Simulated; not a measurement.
# Ionisation potential and electron affinity of SnSeS (1T monolayer)

Wanted: ionisation potential and electron affinity of SnSeS (1T monolayer) from density functionals and G0W0.

Program: an electronic-structure code. Level of theory: density functionals and G0W0, plane waves, PAW, Coulomb interaction cut off across the vacuum. Results are calculated unless marked as measured.

## Step 1: The structure

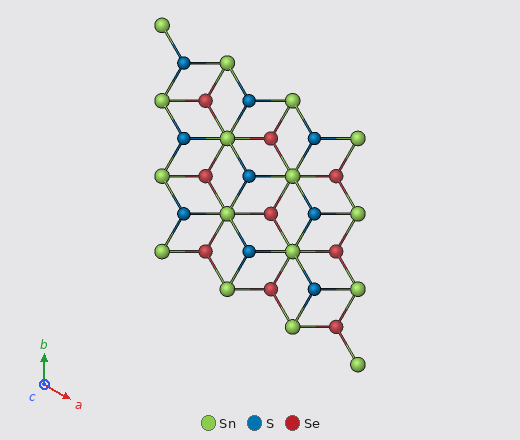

The starting structure, seen from above (tin green, sulfur blue, selenium red). 3×3×1 cells are drawn. Some periodic images of atoms are drawn too.

The cell holds 3 atoms: 1 Sn, 1 S and 1 Se. Its edges and angles: a = 3.697 Å, b = 3.697 Å, c = 29.300 Å, α = 90.0°, β = 90.0°, γ = 120.0°. Vacuum lies along c.

The structure was relaxed with PBEsol-D3(BJ). The runs that relaxed it are not among those shown. The Coulomb interaction is cut off across the vacuum.

## Step 2: PBEsol, 6×6×1 mesh

Levels along a band path, at the cheap level, show where the edges lie and whether the meshes to come will hold them.

This step: DFT, PBEsol, plane waves, PAW; PAW set soft_1.

Input file input.yaml:

```yaml
crystal:
  lattice:
    - [3.6969576326, 0.0, 0.0]
    - [-1.8484788163, 3.2016592265, 0.0]
    - [0.0, 0.0, 29.3]
  atoms:
    - { symbol: Sn, position: [0.0, 0.0, 0.5026077827] }
    - { symbol: S, position: [0.3333333333, 0.6666666667, 0.5523910675] }
    - { symbol: Se, position: [0.6666666667, 0.3333333333, 0.4476089325] }
  periodic: [true, true, false]
kpoints:
  mp_grid: { grid: [6, 6, 1] }
  band_path:
    path:
      - [0, 0, 0]
      - [0.5, 0, 0]
      - [0.3333333333333, 0.3333333333333, 0]
      - [0, 0, 0]
    npoints: 10
hamiltonian:
  xc: pbesol
  pseudopotentials: { kind: paw, paw: { folder: soft_1 }, xc_functional: pbe }
scf:
  occupations: { method: fermi_dirac, width: 0.02 }
  n_extra_bands: 5
output:
  eigenvalues: true
  write_density: true
  write_potential: true
  elf: true
  volumetric_format: npy
```

Launch:

```console
dft run input.yaml --threads 4 --pin off --max-ram 17510MiB --backend cpu --events-out ev --progress --plain --runs-dir out
```

Numbers of over 12 decimals in the logs are rounded to 6 here.

What it wrote:

```text
scf.n_extra_bands = 5 over 18 filled bands (N_el = 36.0): the run solves 23 bands
Engine: dft, aarch64-unknown-linux-gnu
Pseudopotentials: kind: paw
Pseudopotential: Sn, paw, valence charge 14, recommended cutoff 420 eV (normal), soft_1/Sn.paw
Pseudopotential: S, paw, valence charge 6, recommended cutoff 420 eV (normal), soft_1/S.paw
Pseudopotential: Se, paw, valence charge 16, recommended cutoff 420 eV (normal), soft_1/Se.paw
Functional definition: PBEsol
  exchange = pbesol_x
  correlation = pbesol_c
Crystal: 3 atoms, lattice volume = 346.806 Å³
Basis set: ecut = 420 eV, 6829 PW (Γ)
Bands: 23, of which v1, the nominal top of the filled ones, is band 18 counted from 1 (17 counted from 0)
Symmetry: 6 space group operations
Space group: P3m1 (ITA 156), of the structure as read, at distance tolerance 7.0e-5 Å
k-points: 7 of 36 (time reversal used)
Non-local potential: Sn, projectors of the file, l = 0: 2, l = 1: 2, l = 2: 2, l = 3: 1
Non-local potential: S, projectors of the file, l = 0: 2, l = 1: 2, l = 2: 1
Non-local potential: Se, projectors of the file, l = 0: 2, l = 1: 2, l = 2: 3, l = 3: 1
PAW form: soft (Blöchl's): semilocal exchange-correlation on the pseudo side does not see the compensation charge
PAW frozen core: Sn, regenerated for the run's functional, and the local potential with it (the file was generated under x = pbe(κ = 0.804, μ = 0.219515), c = pbe(β = 0.066725))
PAW frozen core: S, regenerated for the run's functional, and the local potential with it (the file was generated under x = pbe(κ = 0.804, μ = 0.219515), c = pbe(β = 0.066725))
PAW frozen core: Se, regenerated for the run's functional, and the local potential with it (the file was generated under x = pbe(κ = 0.804, μ = 0.219515), c = pbe(β = 0.066725))
PAW one-centre angular grid: Sn, 590 points (default); XC on 64 Gauss nodes
PAW one-centre angular grid: S, 110 points (default); XC on 64 Gauss nodes
PAW one-centre angular grid: Se, 590 points (default); XC on 64 Gauss nodes
Initial density: superposition of atomic densities (neutral atoms: chi_scale 0, normalization atom)
Initial wavefunctions: pseudopotential atomic-orbital guess
Functional: x = pbesol(κ = 0.804, μ = 0.123457), c = pbesol(β = 0.046)
SCF iter   1: F=—  HF=-12260.394043 eV  |F-HF|=—  |Δ(HF+E_count)|=         —  Δρ=1.57e-2  dr2=1.29e0  ethr=3.10e-3  ⟨swp⟩=17.4  Hψ=1447  notcnv=0
preconditioner: auto → none  [insulator: Δε(μ)=1.172 eV  Ē_g=15.852 eV  σ=0.020 eV  W_gap=1.00  n_scr=16 (ndim 8)  ℏωp=10.2 eV  f_vac=0.762  D(μ)=0.00/eV (n_scr^D=0)  ε∞_Penn≈1.4]
SCF iter   2: F=—  HF=-12260.118370 eV  |F-HF|=—  |Δ(HF+E_count)|=   2.76e-1  Δρ=8.18e-3  dr2=7.13e-1  ethr=3.10e-3  ⟨swp⟩=5.0  Hψ=431  notcnv=0  defer=7
SCF iter   3: F=—  HF=-12260.197579 eV  |F-HF|=—  |Δ(HF+E_count)|=   7.92e-2  Δρ=7.12e-3  dr2=1.74e0  ethr=1.98e-3  ⟨swp⟩=5.3  Hψ=317  notcnv=0  defer=7  recentre
SCF iter   4: F=—  HF=-12260.029788 eV  |F-HF|=—  |Δ(HF+E_count)|=   1.68e-1  Δρ=4.21e-3  dr2=1.88e-1  ethr=1.98e-3  ⟨swp⟩=4.4  Hψ=294  notcnv=0  defer=6
SCF iter   5: F=—  HF=-12260.008773 eV  |F-HF|=—  |Δ(HF+E_count)|=   2.10e-2  Δρ=1.78e-3  dr2=7.60e-3  ethr=5.23e-4  ⟨swp⟩=3.3  Hψ=261  notcnv=0  defer=6
SCF iter   6: F=—  HF=-12260.008027 eV  |F-HF|=—  |Δ(HF+E_count)|=   7.47e-4  Δρ=2.31e-4  dr2=2.30e-4  ethr=2.11e-5  ⟨swp⟩=3.4  Hψ=328  notcnv=0  defer=6
SCF iter   7: F=—  HF=-12260.008016 eV  |F-HF|=—  |Δ(HF+E_count)|=   1.07e-5  Δρ=8.22e-5  dr2=1.06e-5  ethr=6.40e-7  ⟨swp⟩=3.0  Hψ=288  notcnv=0  defer=6
SCF iter   8: F=—  HF=-12260.008006 eV  |F-HF|=—  |Δ(HF+E_count)|=   1.02e-5  Δρ=1.99e-5  dr2=2.45e-6  ethr=2.95e-8  ⟨swp⟩=3.1  Hψ=338  notcnv=0  defer=6
SCF iter   9: F=-12260.008005 eV  HF=-12260.008005 eV  |F-HF|=5.26e-9  |Δ(HF+E_count)|=   4.61e-7  Δρ=4.95e-6  dr2=5.33e-8  ethr=2.78e-10  ⟨swp⟩=13.4  Hψ=950  notcnv=0
SCF 1 converged in 9 iterations: F = -12260.008005 eV  dr2 = 5.33e-8
[...]
NSCF: frozen V_eff on 31 k-points
WARN: The output density's exchange-correlation potential varies sharply where the density is thin. Do not read a vacuum level from v_tot or v_xc, or from such a field of the output density. On a cell that repeats whose density bears no net charge and no dipole along the vacuum's axis use v_es (v_loc + v_h of the components); under efield.dipole_correction with no amplitude use v_es + v_field, which holds any externa [...]
SCF converged after 9 iterations
Free energy (F): -12260.008005 eV
Harris-Foulkes:  -12260.008005 eV  (|F-HF|=5.26e-9)
Internal energy: -12260.008005 eV  (E = F + TS)
E sigma→0 (E₀):  -12260.008005 eV
Fermi energy:    -5.645590 eV
--- Per-component energies (eV) ---
  E_band       = -980.390079
  E_kinetic    = 385.380316
  E_local      = -62340.086185  (includes V_loc(G=0)·N_el)
  E_nonlocal   = -170.927181
  E_hartree    = 30961.744364
  E_xc         = -296.535642
  E_vxc        = -252.460643  (∫ρ·V_xc dr)
  E_paw        = -6976.797232  (= ΣΔE_a)
  E_vpaw       = -525.779657  (= ΣTr[D̂ρ^β])
  E_aug_tail   = -0.000085  (compensation charges beyond the density's cutoff)
  E_ewald      = 26175.858400
  E_core_change = 1.355241  (= ΣΔE_core)
  E_smearing   = -0.000000  (= −TS)
  E_closure    = 0.000000  (closes the sum)
  Σ components = -12260.008005   (vs F -12260.008005, Δ=0.00e0)
--- Band table (eV; the first three rows and the last of 7) ---
  k-point 0: bands = [... 14 lower, -7.0471, -7.0471, -6.0781, -6.0781, -4.2634, -2.8130, -1.2580, -1.2580, ... 1 higher]
  k-point 1: bands = [... 14 lower, -7.5830, -7.4886, -7.2648, -6.1713, -3.6609, -2.0459, -0.9645 (-0.9646°), -0.6677, ... 1 higher]
  k-point 2: bands = [... 14 lower, -8.6083, -8.3515, -7.0431, -6.4390, -4.6533, -1.8075, -0.6120, -0.1124, ... 1 higher]
  k-point 6: bands = [... 14 lower, -9.9828, -9.7087, -7.2467, -7.0839, -4.0979, -0.7551, -0.6508, 0.7298, ... 1 higher]
  ° read free of the cell's end (the report's vacuum.weakly_bound_levels)
```

The job ended after 5.7 s (4 threads of Arm Neoverse V1, shared host; peak memory 0.57 GiB).

This step gave:

```yaml
filled_bands: 18
gap: 0.8725 eV
valence_top_at: Γ
conduction_bottom_at: M
least_direct_gap: 1.368 eV
cell_height: 29.30 Å
thickness_between_outer_atoms: 3.070 Å
ionisation_potential_top_face: 6.234 eV
electron_affinity_top_face: 5.361 eV
```

The gap is indirect, with the least direct gap 0.50 eV higher.

The planar mean of the electrostatic potential energy by height above the sheet's middle:

| height above the sheet's middle (Å) | planar mean of the electrostatic potential energy (eV) |
| --- | --- |
| -8 | -0.156 |
| -6 | -0.156 |
| -4 | -0.183 |
| -2 | -6.77 |
| 0 | -11.2 |
| 2 | -7.76 |
| 4 | 0.138 |
| 6 | 0.156 |
| 8 | 0.156 |

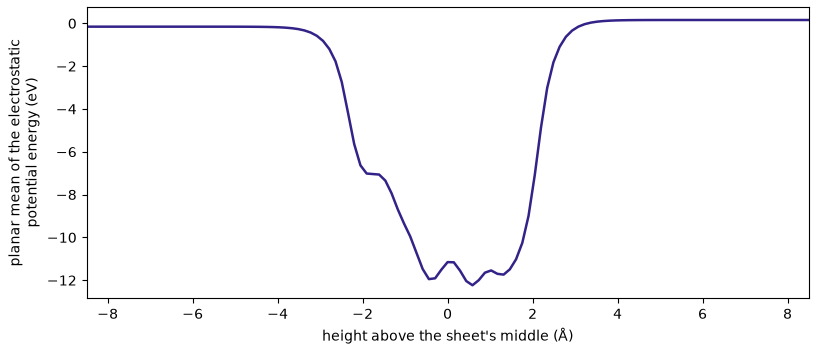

Planar mean of the electrostatic potential energy against height above the sheet's middle.

## Step 3: HSE06, 6×6×1 mesh

The screened hybrid is the usual rung above semilocal functionals: a quarter of exact exchange, cut off beyond a few ångström.

This step: DFT, HSE06, plane waves, PAW; PAW set soft_1.

Input file input.yaml:

```yaml
crystal:
  lattice:
    - [3.6969576326, 0.0, 0.0]
    - [-1.8484788163, 3.2016592265, 0.0]
    - [0.0, 0.0, 29.3]
  atoms:
    - { symbol: Sn, position: [0.0, 0.0, 0.5026077827] }
    - { symbol: S, position: [0.3333333333, 0.6666666667, 0.5523910675] }
    - { symbol: Se, position: [0.6666666667, 0.3333333333, 0.4476089325] }
  periodic: [true, true, false]
kpoints:
  mp_grid: { grid: [6, 6, 1] }
  band_path:
    path: [[0.0, 0.0, 0.0], [0.5, 0.0, 0.0], [0.3333333333, 0.3333333333, 0.0]]
    npoints: 1
hamiltonian:
  xc: hse06
  pseudopotentials: { kind: paw, paw: { folder: soft_1 } }
scf:
  occupations: { method: fixed }
  n_extra_bands: 5
output:
  eigenvalues: true
```

What it wrote:

```text
[...]
davidson cushion auto → on  (no smearing: the cushion is to keep the highest requested band from converging to the state above it; pin scf.eigensolver.cushion to override)
Crystal: 3 atoms, lattice volume = 346.806 Å³
Basis set: ecut = 420 eV, 6829 PW (Γ)
Bands: 23, of which v1, the nominal top of the filled ones, is band 18 counted from 1 (17 counted from 0)
Symmetry: 6 space group operations
[...]
k-points: 7 of 36 (time reversal used)
[...]
iter 1 solved again at ethr=4.18e-3 eV; its pass at ethr=1.00e-1 eV (dr2=1.51e0 eV) is discarded
[...]
SCF iter   7: F=-12396.423425 eV  HF=-12396.423432 eV  |F-HF|=7.09e-6  |Δ(HF+E_count)|=   7.26e-5  Δρ=1.05e-4  dr2=3.05e-5  ethr=5.55e-7  ⟨swp⟩=4.9  Hψ=539  notcnv=0
SCF 1 stopped early in 7 iterations: F = -12396.423425 eV  dr2 = 3.05e-5
[...]
NSCF: frozen V_eff on 3 k-points
hybrid SCF converged: 2 outer / 8 inner (+7 warm-up), last move |dexx| = 8.11e-7 eV, tail = 1.22e-7 eV
Stability not checked: this state was not tested for a lower state beside it, because the functional holds exact exchange (a hybrid, or Hartree-Fock), whose exchange loop this test does not read (fock_operator; see scf.lower_state_search)
Free energy (F): -12402.623615 eV
Frozen-core exchange: fock
[...]
Internal energy: -12402.623615 eV  (E = F + TS)
E sigma→0 (E₀):  -12402.623615 eV
Fermi energy:    -6.612447 eV
[...]
--- Band table (eV; the first three rows and the last of 7) ---
  k-point 0: bands = [... 14 lower, -7.7053, -7.7053, -6.6124, -6.6124, -3.9111, -2.3716, -0.7534, -0.7534, ... 1 higher]
  k-point 1: bands = [... 14 lower, -8.2747, -8.1454, -7.9158, -6.7153, -3.3021, -1.6146, -0.5187, -0.1121, ... 1 higher]
  k-point 2: bands = [... 14 lower, -9.3826, -9.1036, -7.7143, -7.0095, -4.3643, -1.3520, -0.1990, 0.4864, ... 1 higher]
  k-point 6: bands = [... 14 lower, -10.8738, -10.5569, -7.9293, -7.7144, -3.7694, -0.2754, -0.1333, 1.3828, ... 1 higher]
  the weakly bound empty levels are not read free of the cell's end (exact_exchange)
```

Wall time 86 s (4 threads); peak memory 4.9 GiB; 5.1 min of CPU time.

This step gave:

```yaml
gap: 1.649 eV
valence_top_at: Γ
conduction_bottom_at: M
least_direct_gap: 2.195 eV
cell_height: 29.30 Å
thickness_between_outer_atoms: 3.070 Å
ionisation_potential_top_face: 6.776 eV
electron_affinity_top_face: 5.128 eV
exact_exchange_fraction: 0.25
```

The gap stands +0.78 eV against PBEsol.

## Step 4: G0W0@PBEsol, 224 bands, 6×6×1 mesh

G0W0 replaces the xc potential by the self-energy, built once from these orbitals. Only a window of levels is corrected, while the sums run over the empty bands that the input names. This step takes PAW set soft_1 files.

This step: G0W0 on PBEsol, plane waves, PAW; PAW set soft_1.

Input file input.yaml:

```yaml
crystal:
  lattice:
    - [3.6969576326, 0.0, 0.0]
    - [-1.8484788163, 3.2016592265, 0.0]
    - [0.0, 0.0, 29.3]
  atoms:
    - { symbol: Sn, position: [0.0, 0.0, 0.5026077827] }
    - { symbol: S, position: [0.3333333333, 0.6666666667, 0.5523910675] }
    - { symbol: Se, position: [0.6666666667, 0.3333333333, 0.4476089325] }
  periodic: [true, true, false]
kpoints:
  mp_grid: { grid: [6, 6, 1] }
hamiltonian:
  xc: pbesol
  pseudopotentials: { kind: paw, paw: { folder: soft_1 }, xc_functional: pbe }
scf:
  occupations: { method: fixed }
gw:
  n_empty_bands: 206
  ecut_chi: 41
  qp_bands: [v2, c2]
  qp_kpoints: band_edges
  screening: { model: contour_deformation }
```

What it wrote:

```text
[...]
Crystal: 3 atoms, lattice volume = 346.806 Å³
Basis set: ecut = 420 eV, 6829 PW (Γ)
Bands: 22, of which v1, the nominal top of the filled ones, is band 18 counted from 1 (17 counted from 0)
Symmetry: 6 space group operations
[...]
k-points: 7 of 36 (time reversal used)
[...]
1    20     -2.0458    -7.8836    -3.5391   -12.3087  0.7710    -1.1344    -1.1597  root
[...]
6    17     -7.2465   -17.3655     2.5034   -14.5317  0.7022    -7.5834    -7.5769  root
     6    18     -7.0837   -17.2334     2.2415   -14.6667  0.7149    -7.4132    -7.4089  root
     6    19     -4.0977   -11.0313    -2.9335   -14.9761  0.7429    -3.0430    -3.0864  root
     6    20     -0.7550    -7.8769    -3.8060   -12.5892  0.7555     0.1882     0.1513  root
[key lines of the parts left out:]
SCF converged after 9 iterations
Free energy (F): -12260.008005 eV
Fermi energy:    -6.077832 eV
```

It took 81 s on 4 threads; peak memory 2 GiB.

This step gave:

```
bands summed                                 : 224
plane waves in the screening matrix          : 181
G0W0 gap on the mesh                         : 1.959 eV
k of the valence top                         : 0, 0, 0
k of the conduction bottom                   : 0, -0.5, 0
starting gap on the mesh                     : 0.8724 eV
least direct G0W0 gap on the computed points : 2.518 eV
```

The gap on the mesh goes from 0.87 eV to 1.96 eV, a correction of +1.09 eV. Between the two edge states, bare exchange in place of the xc potential would open the gap by 5.48 eV, and correlation takes back 4.40 eV.

## Step 5: G0W0@PBEsol, 529 bands, 6×6×1 mesh

Another rung: the empty bands reach about as high as the screening cutoff, so the two stay in balance.

input.yaml, as its differences from that of step 4:

```diff
@@ -17,5 +17,6 @@
   occupations: { method: fixed }
+  convergence: { dr2_threshold: 1.0e-10 }
 gw:
-  n_empty_bands: 206
-  ecut_chi: 41
+  n_empty_bands: 511
+  ecut_chi: 75.0
   qp_bands: [v2, c2]
```

What it wrote:

```text
[...]
Crystal: 3 atoms, lattice volume = 346.806 Å³
Basis set: ecut = 420 eV, 6829 PW (Γ)
Bands: 22, of which v1, the nominal top of the filled ones, is band 18 counted from 1 (17 counted from 0)
Symmetry: 6 space group operations
[...]
k-points: 7 of 36 (time reversal used)
[...]
1    20     -2.0458    -7.8837    -3.7617   -12.3088  0.7698    -1.3697    -1.3823  root
[...]
6    17     -7.2466   -17.3655     2.2604   -14.5318  0.6965    -7.8336    -7.8199  root
     6    18     -7.0838   -17.2334     1.9904   -14.6667  0.7098    -7.6737    -7.6601  root
     6    19     -4.0978   -11.0314    -3.2207   -14.9762  0.7381    -3.3548    -3.3737  root
     6    20     -0.7550    -7.8769    -4.0416   -12.5893  0.7517    -0.0657    -0.0843  root
[key lines of the parts left out:]
SCF converged after 12 iterations
Free energy (F): -12260.008005 eV
Fermi energy:    -6.077987 eV
```

It took 7.9 min on 4 threads; peak memory 5.5 GiB.

Numbers from this step:

- bands summed: 529
- plane waves in the screening matrix: 539
- G0W0 gap on the mesh: 1.995 eV
- k of the valence top: 0, 0, 0
- k of the conduction bottom: 0, -0.5, 0
- starting gap on the mesh: 0.8725 eV
- least direct G0W0 gap on the computed points: 2.523 eV

Against the run with 6×6×1 mesh, 206 empty bands, screening to 41 eV, PAW set soft_1 files, the gap moves by +0.04 eV.

## Step 6: Edges on one scale

Energies in eV below the vacuum level of the top face. Times are wall times on 4 threads of Arm Neoverse V1, shared host, good to a factor of about two.

| level | mesh | ionisation potential | electron affinity | difference | time |
| --- | --- | --- | --- | --- | --- |
| PBEsol | 6×6×1 | 6.23 | 5.36 | 0.87 | 5.7 s |
| HSE06 | 6×6×1 | 6.78 | 5.13 | 1.65 | 86 s |
| G0W0@PBEsol, 224 bands | 6×6×1 | 6.40 | 4.44 | 1.96 | 81 s |
| G0W0@PBEsol, 529 bands | 6×6×1 | 6.71 | 4.71 | 2.00 | 7.9 min |

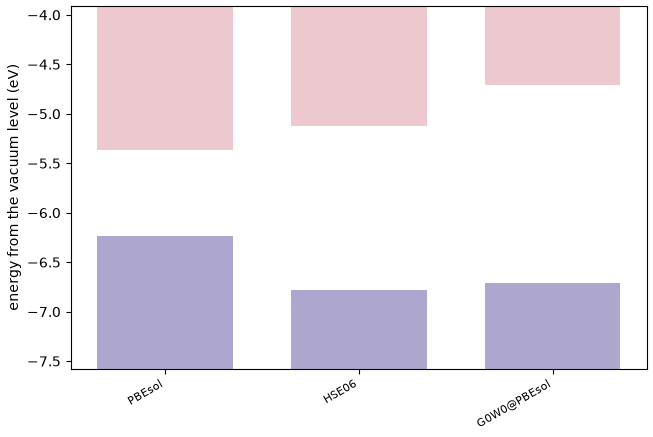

Valence (lower) and conduction (upper) bands against the vacuum level.

## Step 7: Results

| Item | Value |
| --- | --- |
| PBEsol | IP 6.23 eV, EA 5.36 eV |
| HSE06 | IP 6.78 eV, EA 5.13 eV |
| G0W0@PBEsol, 529 bands (short of the band limit) | IP 6.71 eV, EA 4.71 eV |
| estimated G0W0 limit | IP 6.93 eV, EA 4.91 eV |
| known limits | not at the basis limit; coarse mesh for a sheet; no spin-orbit coupling |

From 224 to 529 bands the ionisation potential grows by +0.31 eV while the gap changes by +0.04 eV. A line in one over the bands estimates limits of 6.93 eV and 4.91 eV. Against PBEsol, G0W0 at that limit moves the valence edge by −0.70 eV and the conduction edge by +0.45 eV. The sheet has a dipole: the vacuum levels of its two faces differ (by 0.31 eV in one of the runs), so the bottom face's values shift. Absolute G0W0 levels, the valence edge above all, usually converge more slowly with bands than the gap, and all values hold for this one mesh. The mesh in the plane is coarse for a sheet; gap and any exciton binding can still move on denser ones. The many-body steps are scalar-relativistic: spin-orbit coupling is not in them.

[Paths, hosts, dates, memory and timing lines, banners, echoed tables and standing remarks are left out of the program output.]

[Logs are printed without paths, hosts, clocks, repeated set-up lines and the standing remarks that a program may print on its own settings, such as how far it seeks lower states.]

[Runs of the session that timed out or met a known fault of the program may be left out.]

[Cells called generated may have been cut or substituted from an entry of the Crystallography Open Database or the Materials Project.]

[Hosts, paths, dates, database ids (printed as entryN), source tags and the programs' standing remarks are cut or masked in the printed files.]
